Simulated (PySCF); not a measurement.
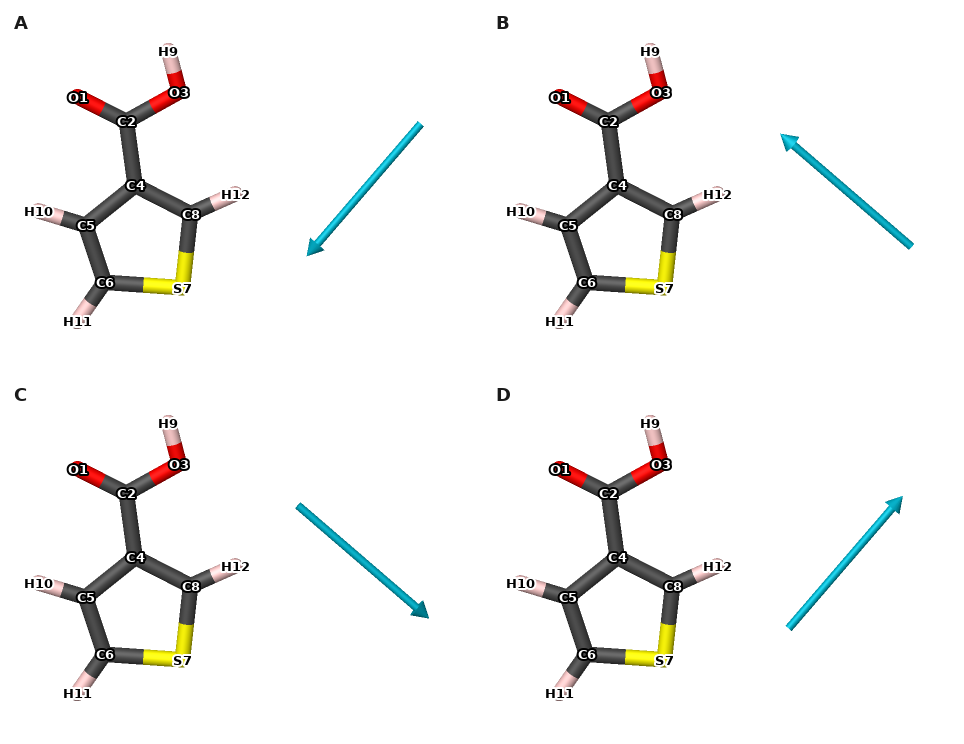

The same molecule four times, each with an arrow. The computed structure is the end point of a PBE0-D3(BJ)/def2-TZVP optimisation. No frequency run is at hand to confirm it as a minimum. Level of theory: WP04/pcSseg-2 in chloroform (IEF-PCM) (PySCF 2.14.0).

### Which arrow points along the dipole moment, from the negative to the positive end?

C. The dipole moment is 2.46 D; it points from the side of O1 to the side of S7 (the outermost atoms at the two ends).

Timing: the WP04/pcSseg-2 NMR shielding run behind this (12 atoms in its input) took 32 s of wall time on one thread of AMD EPYC 9R45, with a peak memory of 1.6 GiB. The host was shared with other jobs.
